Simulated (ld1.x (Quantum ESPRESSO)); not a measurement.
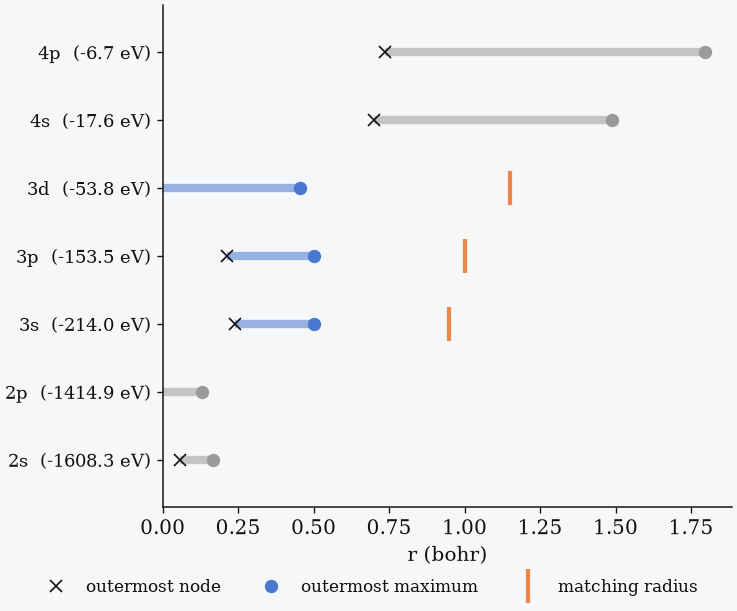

Outer shells of the all-electron reference atom: each bar runs from the outermost node (or the nucleus) to the outermost maximum of u(r); the tick is the radius chosen for the pseudo-wave. Shells without a tick have no pseudo-wave of their own. Levels, nodes and maxima are from ld1.x, scalar-relativistic.

- Radii against the shells: 3s: 0.95 bohr, outside the maximum; 3p: 1.00 bohr, outside the maximum; 3d: 1.15 bohr, outside the maximum.

**Pseudopotential generation for Se (part 1 of 2)**

System: selenium (Se, Z = 34), core [Ne], reference valence 3s2 3p6 3d10 4s1.5 4p4.5, valence charge 24.
Method: TM potential, BLYP, scalar-relativistic, made with ld1.x (Quantum ESPRESSO) 7.5.

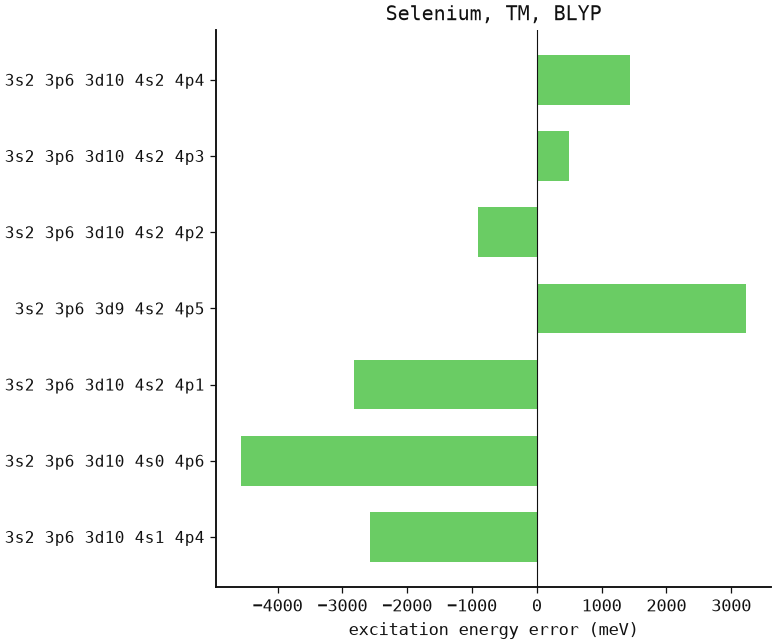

Errors, all-electron minus pseudo, of the energies of valence configurations relative to the unpolarised reference 3s2 3p6 3d10 4s1.5 4p4.5.

- Worst configuration: 3s2 3p6 3d10 4s0 4p6 (neutral): the error is -4564 meV on an all-electron energy of +16.66 eV relative to the reference, or 27 %. Note that the pseudo-atom misses its own reference levels by up to 3.69 eV.
- Configurations within 10 meV and within 50 meV: 0 and 0 of 7.
- Errors in meV: 3s2 3p6 3d10 4s2 4p4: +1437; 3s2 3p6 3d10 4s2 4p3: +503; 3s2 3p6 3d10 4s2 4p2: -910; 3s2 3p6 3d9 4s2 4p5: +3230; 3s2 3p6 3d10 4s2 4p1: -2828; 3s2 3p6 3d10 4s0 4p6: -4564; 3s2 3p6 3d10 4s1 4p4: -2581.

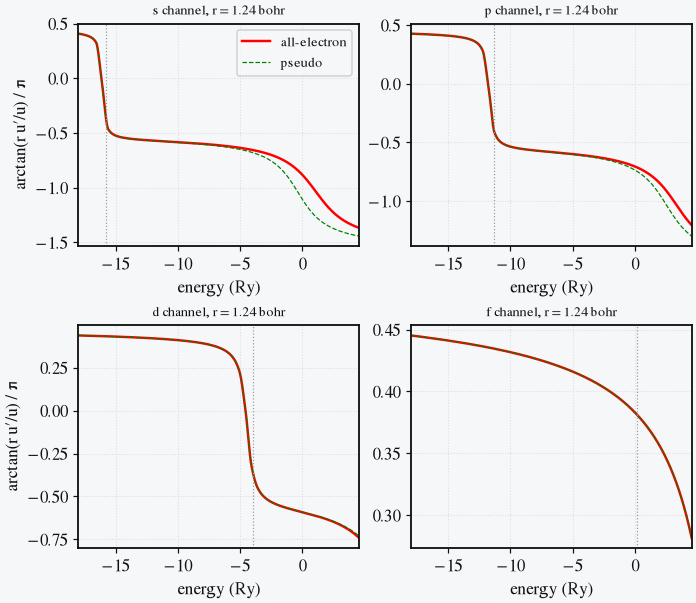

Unwrapped phase arctan(r u′/u) in units of π against energy, all-electron (solid) and pseudo (dashed); the pseudo phase is matched to the all-electron one at the reference energy. Here u = r R(r). The dotted line marks the reference energy of the channel.

- Ghost states: the plot shows none: the two phases stay within 0.76 rad of each other in all channels drawn. The separate test gives: no ghost state below the valence levels in the p, d, f, s channels.
- Poles, where the radial function vanishes at the test radius: s: all-electron at -15.3 Ry, pseudo at -15.3 Ry; p: all-electron at -10.7 Ry, pseudo at -10.7 Ry; d: all-electron at -3.1 Ry, pseudo at -3.1 Ry; f: all-electron at no energy in the range, pseudo at no energy in the range.
- Range over which the phases agree within 0.05 rad: s: up to about -4.8 Ry; p: up to about -1.2 Ry; d: over the whole range drawn; f: over the whole range drawn. The potential isn't sound: the pseudo-atom misses its own reference levels by up to 3.69 eV.

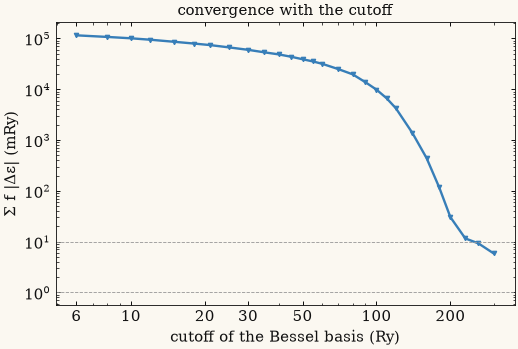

The pseudo-atom Hamiltonian at the reference potential is diagonalised in spherical Bessel functions (20 bohr box) up to the cutoff. Curve: occupation-weighted sum of the valence levels' distances from their values at 400 Ry.

- Cutoffs for 10 and 1 mRy in the occupation-weighted sum of levels: 260 Ry and over 300 Ry, on the ladder of cutoffs that was run.
- Error at 100 Ry: about 9800 mRy.

Input and output of the run follow.

**Input file**
```
 &input
   title='Se', zed=34., rel=1, dft='BLYP', iswitch=3,
   config='[Ar] 3d10 4s1.5 4p4.5 4f-2',
   nld=4, rlderiv=1.25, eminld=-18.0, emaxld=5.0, deld=0.04
 /
 &inputp
   pseudotype=2, tm=.true., lloc=0,
   nlcc=.false.,
   file_pseudopw='Se.UPF', file_wfcaegen='ae.wfc', file_wfcncgen='nc.wfc', file_beta='beta', file_chi='chi'
 /
4
3P  2  1   6.00   0.00  1.00  1.00  0.0
3D  3  2  10.00   0.00  1.15  1.15  0.0
4F  4  3  -2.00   0.15  1.05  1.05  0.0
3S  1  0   2.00   0.00  0.95  0.95  0.0
 &test
   configts(1)='3s2 3p6 3d10 4s1.5 4p4.5'
 /
```

**Input of the test run**
```
 &input
   title='Se', zed=34., rel=1, dft='BLYP', iswitch=2,
   config='[Ar] 3d10 4s1.5 4p4.5 4f-2'
 /
 &test
   file_pseudo='Se.UPF', nconf=8,
   configts(1)='3s2 3p6 3d10 4s1.5 4p4.5',
   configts(2)='3s2 3p6 3d10 4s2 4p4',
   configts(3)='3s2 3p6 3d10 4s2 4p3',
   configts(4)='3s2 3p6 3d10 4s2 4p2',
   configts(5)='3s2 3p6 3d9 4s2 4p5',
   configts(6)='3s2 3p6 3d10 4s2 4p1',
   configts(7)='3s2 3p6 3d10 4s0 4p6',
   configts(8)='3s2 3p6 3d10 4s1 4p4'
 /
```

Run as:
```bash
ld1.x < Se.in > Se.out
```

**Log**
```
     Program LD1 v.7.5
     --------------------------- All-electron run ----------------------------

     Se
     scalar relativistic calculation

     atomic number is 34.00
     dft =BLYP   lsd =0 sic =0 latt =0  beta=0.20 tr2=1.0E-14
     Exchange-correlation= BLYP
                           (   1   3   1   3   0   0   0)
     mesh =1211 r(mesh) =  99.34906 a.u. xmin = -7.00 dx = 0.01250
     1 Ry =  13.60569312 eV, c = 137.03599908

     n l     nl                  e(Ry)          e(Ha)          e(eV)
     1 0     1S 1( 2.00)      -919.3919      -459.6959    -12508.9639
     2 0     2S 1( 2.00)      -118.2042       -59.1021     -1608.2498
     2 1     2P 1( 6.00)      -103.9948       -51.9974     -1414.9217
     3 0     3S 1( 2.00)       -15.7264        -7.8632      -213.9683
     3 1     3P 1( 6.00)       -11.2854        -5.6427      -153.5457
     3 2     3D 1(10.00)        -3.9540        -1.9770       -53.7965
     4 0     4S 1( 1.50)        -1.2948        -0.6474       -17.6163
     4 1     4P 1( 4.50)        -0.4906        -0.2453        -6.6749

     final scf error:  8.2E-15 reached in  27 iterations

     Etot =   -4860.384322 Ry,   -2430.192161 Ha,  -66128.897544 eV

     Ekin =    4959.911012 Ry,    2479.955506 Ha,   67483.027143 eV
     Encl =  -11714.675949 Ry,   -5857.337975 Ha, -159386.286001 eV
     Eh   =    2070.777899 Ry,    1035.388949 Ha,   28174.368614 eV
     Exc  =    -176.397283 Ry,     -88.198641 Ha,   -2400.007299 eV

     normalization and overlap integrals

     s(1S/1S) =  1.000000  <r> =   0.0441  <r2> =    0.0026  r(max) =   0.0287
     s(2S/2S) =  1.000000  <r> =   0.1960  <r2> =    0.0453  r(max) =   0.1651
     s(2P/2P) =  1.000000  <r> =   0.1711  <r2> =    0.0359  r(max) =   0.1318
     s(3S/3S) =  1.000000  <r> =   0.5742  <r2> =    0.3797  r(max) =   0.5021
     s(3P/3P) =  1.000000  <r> =   0.5897  <r2> =    0.4081  r(max) =   0.5021
     s(3D/3D) =  1.000000  <r> =   0.6305  <r2> =    0.4976  r(max) =   0.4544
     s(4S/4S) =  1.000000  <r> =   1.7806  <r2> =    3.6481  r(max) =   1.4898
     s(4P/4P) =  1.000000  <r> =   2.2841  <r2> =    6.1848  r(max) =   1.7970

     ------------------------ End of All-electron run ------------------------

     --------------------- Generating NC pseudopotential ---------------------

      Generating local pot.: lloc=0, matching radius rcloc =   0.9500

      Wfc   3P  rcut= 0.999  Using Troullier-Martins method

      Wfc   3D  rcut= 1.160  Using Troullier-Martins method

      Wfc   4F  rcut= 1.050  Using Troullier-Martins method

     ------------------- End of pseudopotential generation -------------------

     --------------------------- All-electron run ----------------------------

     Se
     scalar relativistic calculation

     atomic number is 34.00
     dft =BLYP   lsd =0 sic =0 latt =0  beta=0.20 tr2=1.0E-14
     Exchange-correlation= BLYP
                           (   1   3   1   3   0   0   0)
     mesh =1211 r(mesh) =  99.34906 a.u. xmin = -7.00 dx = 0.01250
     1 Ry =  13.60569312 eV, c = 137.03599908

     n l     nl                  e(Ry)          e(Ha)          e(eV)
     1 0     1S 1( 2.00)      -919.3919      -459.6959    -12508.9639
     2 0     2S 1( 2.00)      -118.2042       -59.1021     -1608.2498
     2 1     2P 1( 6.00)      -103.9948       -51.9974     -1414.9217
     3 0     3S 1( 2.00)       -15.7264        -7.8632      -213.9683
     3 1     3P 1( 6.00)       -11.2854        -5.6427      -153.5457
     3 2     3D 1(10.00)        -3.9540        -1.9770       -53.7965
     4 0     4S 1( 1.50)        -1.2948        -0.6474       -17.6163
     4 1     4P 1( 4.50)        -0.4906        -0.2453        -6.6749

     final scf error:  8.2E-15 reached in  27 iterations

     Etot =   -4860.384322 Ry,   -2430.192161 Ha,  -66128.897544 eV

     Ekin =    4959.911012 Ry,    2479.955506 Ha,   67483.027143 eV
     Encl =  -11714.675949 Ry,   -5857.337975 Ha, -159386.286001 eV
     Eh   =    2070.777899 Ry,    1035.388949 Ha,   28174.368614 eV
     Exc  =    -176.397283 Ry,     -88.198641 Ha,   -2400.007299 eV

     normalization and overlap integrals

     s(1S/1S) =  1.000000  <r> =   0.0441  <r2> =    0.0026  r(max) =   0.0287
     s(2S/2S) =  1.000000  <r> =   0.1960  <r2> =    0.0453  r(max) =   0.1651
     s(2P/2P) =  1.000000  <r> =   0.1711  <r2> =    0.0359  r(max) =   0.1318
     s(3S/3S) =  1.000000  <r> =   0.5742  <r2> =    0.3797  r(max) =   0.5021
     s(3P/3P) =  1.000000  <r> =   0.5897  <r2> =    0.4081  r(max) =   0.5021
     s(3D/3D) =  1.000000  <r> =   0.6305  <r2> =    0.4976  r(max) =   0.4544
     s(4S/4S) =  1.000000  <r> =   1.7806  <r2> =    3.6481  r(max) =   1.4898
     s(4P/4P) =  1.000000  <r> =   2.2841  <r2> =    6.1848  r(max) =   1.7970

     ------------------------ End of All-electron run ------------------------

     Computing logarithmic derivative in   1.24285

       Warning: n=2, l=1 expected 0 nodes, found 1
       Setting wfc to zero for this iteration
       (This warning will only be printed once per wavefunction)

       Warning: n=3, l=2 expected 0 nodes, found 1
       Setting wfc to zero for this iteration
       (This warning will only be printed once per wavefunction)

     Message from routine run_pseudo:
     Warning: convergence not achieved
     Computing logarithmic derivative in   1.24285
     Computing the partial wave expansion
       no projector for channel:   0
     R is outside the sphere for l=    1 j= 0.00
     R is outside the sphere for l=    2 j= 0.00
     R is outside the sphere for l=    3 j= 0.00

     ---------------------- Testing the pseudopotential ----------------------

     Se
     scalar relativistic calculation

     atomic number is 34.00   valence charge is 24.00
     dft =BLYP   lsd =0 sic =0 latt =0  beta=0.20 tr2=1.0E-14
     mesh =1211 r(mesh) =  99.34906 xmin = -7.00 dx = 0.01250

     n l     nl             e AE (Ry)        e PS (Ry)    De AE-PS (Ry)
     1 0     3S   1( 2.00)      -15.72638      -15.72636       -0.00002
     2 1     3P   1( 6.00)      -11.28540      -11.28541        0.00001
     3 2     3D   1(10.00)       -3.95397       -3.95399        0.00001
     2 0     4S   1( 1.50)       -1.29478       -1.56598        0.27120  !
     3 1     4P   1( 4.50)       -0.49060       -0.54743        0.05683  !

     eps = 1.0E-10  iter =201

     Etot =   -4860.384322 Ry,   -2430.192161 Ha,  -66128.897544 eV
     Etotps =  -738.084786 Ry,    -369.042393 Ha,  -10042.155098 eV

     Ekin =     406.902616 Ry,     203.451308 Ha,    5536.192118 eV
     Encl =   -1544.950223 Ry,    -772.475112 Ha,  -21020.118625 eV
     Ehrt =     611.645889 Ry,     305.822944 Ha,    8321.866265 eV
     Ecxc =     -56.730715 Ry,     -28.365357 Ha,    -771.860695 eV
     Epseu=    -154.952353 Ry,     -77.476176 Ha,   -2108.234161 eV

     ---------------------- End of pseudopotential test ----------------------
```

**Output of the test run (extracts)**
```
     ---------------------- Testing the pseudopotential ----------------------

     Se
     scalar relativistic calculation

     atomic number is 34.00   valence charge is 24.00
     dft =BLYP   lsd =0 sic =0 latt =0  beta=0.20 tr2=1.0E-14
     mesh =1211 r(mesh) =  99.34906 xmin = -7.00 dx = 0.01250

     n l     nl             e AE (Ry)        e PS (Ry)    De AE-PS (Ry)
     1 0     3S   1( 2.00)      -15.72638      -15.72636       -0.00002
     2 1     3P   1( 6.00)      -11.28540      -11.28541        0.00001
     3 2     3D   1(10.00)       -3.95397       -3.95399        0.00001
     2 0     4S   1( 1.50)       -1.29478       -1.56598        0.27120  !
     3 1     4P   1( 4.50)       -0.49060       -0.54743        0.05683  !

     eps = 1.9E-11  iter =201

     Etot =   -4860.384322 Ry,   -2430.192161 Ha,  -66128.897543 eV
     Etotps =  -738.084786 Ry,    -369.042393 Ha,  -10042.155098 eV

     Ekin =     406.902616 Ry,     203.451308 Ha,    5536.192118 eV
     Encl =   -1544.950223 Ry,    -772.475112 Ha,  -21020.118625 eV
     Ehrt =     611.645889 Ry,     305.822944 Ha,    8321.866265 eV
     Ecxc =     -56.730715 Ry,     -28.365357 Ha,    -771.860695 eV
     Epseu=    -154.952353 Ry,     -77.476176 Ha,   -2108.234161 eV

     ---------------------- End of pseudopotential test ----------------------

     ---------------------- Testing the pseudopotential ----------------------

     Se
     scalar relativistic calculation

     atomic number is 34.00   valence charge is 24.00
     dft =BLYP   lsd =0 sic =0 latt =0  beta=0.20 tr2=1.0E-14
     mesh =1211 r(mesh) =  99.34906 xmin = -7.00 dx = 0.01250

     n l     nl             e AE (Ry)        e PS (Ry)    De AE-PS (Ry)
     1 0     3S   1( 2.00)      -15.66639      -15.64021       -0.02618  !
     2 1     3P   1( 6.00)      -11.22570      -11.20056       -0.02514  !
     3 2     3D   1(10.00)       -3.89548       -3.87282       -0.02266  !
     2 0     4S   1( 2.00)       -1.26372       -1.52336        0.25964  !
     3 1     4P   1( 4.00)       -0.46810       -0.51965        0.05155  !

     eps = 2.6E-11  iter =201

     Etot =   -4860.784263 Ry,   -2430.392131 Ha,  -66134.339018 eV
     Etotps =  -738.590371 Ry,    -369.295185 Ha,  -10049.033931 eV
     dEtot_ae =      -0.399941 Ry
     dEtot_ps =      -0.505585 Ry,   Delta E=       0.105644 Ry

     Ekin =     406.080302 Ry,     203.040151 Ha,    5525.003978 eV
     Encl =   -1546.992835 Ry,    -773.496418 Ha,  -21047.909780 eV
     Ehrt =     613.356356 Ry,     306.678178 Ha,    8345.138355 eV
     Ecxc =     -56.799029 Ry,     -28.399515 Ha,    -772.790164 eV
     Epseu=    -154.235165 Ry,     -77.117582 Ha,   -2098.476320 eV

     ---------------------- End of pseudopotential test ----------------------

     ---------------------- Testing the pseudopotential ----------------------

     Se
     scalar relativistic calculation

     atomic number is 34.00   valence charge is 24.00
     dft =BLYP   lsd =0 sic =0 latt =0  beta=0.20 tr2=1.0E-14
     mesh =1211 r(mesh) =  99.34906 xmin = -7.00 dx = 0.01250

     n l     nl             e AE (Ry)        e PS (Ry)    De AE-PS (Ry)
     1 0     3S   1( 2.00)      -16.43742      -16.45371        0.01629  !
     2 1     3P   1( 6.00)      -11.99657      -12.01353        0.01697  !
     3 2     3D   1(10.00)       -4.66494       -4.68398        0.01904  !
     2 0     4S   1( 2.00)       -1.96697       -2.27327        0.30630  !
     3 1     4P   1( 3.00)       -1.12265       -1.20842        0.08577  !

     eps = 2.7E-11  iter =201

     Etot =   -4859.997473 Ry,   -2429.998736 Ha,  -66123.634195 eV
     Etotps =  -737.734926 Ry,    -368.867463 Ha,  -10037.395004 eV
     dEtot_ae =       0.386849 Ry
     dEtot_ps =       0.349861 Ry,   Delta E=       0.036988 Ry

     Ekin =     405.323895 Ry,     202.661948 Ha,    5514.712534 eV
     Encl =   -1527.382524 Ry,    -763.691262 Ha,  -20781.097902 eV
     Ehrt =     594.657266 Ry,     297.328633 Ha,    8090.724274 eV
     Ecxc =     -56.194241 Ry,     -28.097121 Ha,    -764.561598 eV
     Epseu=    -154.139322 Ry,     -77.069661 Ha,   -2097.172312 eV

     ---------------------- End of pseudopotential test ----------------------

     ---------------------- Testing the pseudopotential ----------------------

     Se
     scalar relativistic calculation

     atomic number is 34.00   valence charge is 24.00
     dft =BLYP   lsd =0 sic =0 latt =0  beta=0.20 tr2=1.0E-14
     mesh =1211 r(mesh) =  99.34906 xmin = -7.00 dx = 0.01250

     n l     nl             e AE (Ry)        e PS (Ry)    De AE-PS (Ry)
     1 0     3S   1( 2.00)      -17.33754      -17.39885        0.06131  !
     2 1     3P   1( 6.00)      -12.89627      -12.95746        0.06119  !
     3 2     3D   1(10.00)       -5.56183       -5.62422        0.06239  !
     2 0     4S   1( 2.00)       -2.76139       -3.11940        0.35800  !
     3 1     4P   1( 2.00)       -1.86527       -1.98702        0.12175  !

     eps = 1.7E-11  iter =201

     Etot =   -4858.510144 Ry,   -2429.255072 Ha,  -66103.398053 eV
     Etotps =  -736.143759 Ry,    -368.071880 Ha,  -10015.746083 eV
     dEtot_ae =       1.874178 Ry
     dEtot_ps =       1.941027 Ry,   Delta E=      -0.066849 Ry

     Ekin =     404.100414 Ry,     202.050207 Ha,    5498.066219 eV
     Encl =   -1504.582749 Ry,    -752.291374 Ha,  -20470.891157 eV
     Ehrt =     573.858678 Ry,     286.929339 Ha,    7807.745065 eV
     Ecxc =     -55.492004 Ry,     -27.746002 Ha,    -755.007179 eV
     Epseu=    -154.028098 Ry,     -77.014049 Ha,   -2095.659031 eV

     ---------------------- End of pseudopotential test ----------------------

     ---------------------- Testing the pseudopotential ----------------------

     Se
     scalar relativistic calculation

     atomic number is 34.00   valence charge is 24.00
     dft =BLYP   lsd =0 sic =0 latt =0  beta=0.20 tr2=1.0E-14
     mesh =1211 r(mesh) =  99.34906 xmin = -7.00 dx = 0.01250

     n l     nl             e AE (Ry)        e PS (Ry)    De AE-PS (Ry)
     1 0     3S   1( 2.00)      -16.55486      -16.44405       -0.11081  !
     2 1     3P   1( 6.00)      -12.09707      -11.98395       -0.11312  !
     3 2     3D   1( 9.00)       -4.74326       -4.60476       -0.13850  !
     2 0     4S   1( 2.00)       -1.42685       -1.73037        0.30352  !
     3 1     4P   1( 5.00)       -0.56135       -0.62000        0.05865  !

     eps = 3.8E-12  iter =201

     Etot =   -4856.983881 Ry,   -2428.491941 Ha,  -66082.632195 eV
     Etotps =  -734.921782 Ry,    -367.460891 Ha,   -9999.120229 eV
     dEtot_ae =       3.400440 Ry
     dEtot_ps =       3.163005 Ry,   Delta E=       0.237436 Ry

     Ekin =     395.101571 Ry,     197.550785 Ha,    5375.630724 eV
     Encl =   -1524.162367 Ry,    -762.081183 Ha,  -20737.285430 eV
     Ehrt =     598.840033 Ry,     299.420017 Ha,    8147.633722 eV
     Ecxc =     -55.523259 Ry,     -27.761629 Ha,    -755.432421 eV
     Epseu=    -149.177760 Ry,     -74.588880 Ha,   -2029.666825 eV

     ---------------------- End of pseudopotential test ----------------------
```

(Continued in part 2.) Outcome of the run: generated; the pseudo-atom misses its reference levels by up to 3.69 eV (4s, which has no pseudo-wave of its own); ld1.x warns of wrong node counts.

Timing: the run behind this took 5.6 s on one thread (processor not recorded).
